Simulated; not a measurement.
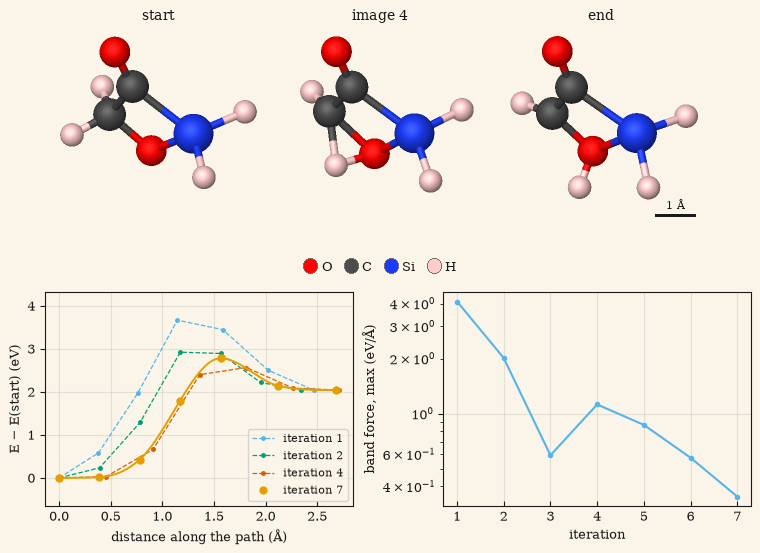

A search for the minimum-energy path of C₂H₄O₂Si by the nudged elastic band. Images are numbered from 0 (start) to 6 (end). The plot follows the band through its iterations. The picture is a ball-and-stick view, seen from a free direction.

Theory: UKS PBE-D4/def2-SVP. Run with 5 movable images; climbing image; force threshold 0.5 eV/Å; iteration limit 60; starting path through a guess of the saddle point.

How did the profile develop, and is the result final?

Answer. The run met only a loose threshold, so the barrier can't be trusted yet. The band converged in 7 iterations. The largest component of the band force went from 4.1 to 0.35 eV/Å. The climbing image converged on the top of the path. Its curvatures weren't checked. The force threshold is so loose that the height of the top is at best an upper bound. The first iteration put the highest image at 3.67 eV. Forward barrier 2.78 eV, backward barrier 0.74 eV, with image 4 at the top; the reaction energy is +2.04 eV.

Time and hardware: the PBE-D4/def2-SVP path search behind this (9 atoms in its input) took 2 min of wall time on 2 threads of Intel Xeon Platinum 8259CL (Skylake/Cascade Lake), with a peak memory of 0.18 GiB. The host was shared, so the time is rough. The program was a development build.
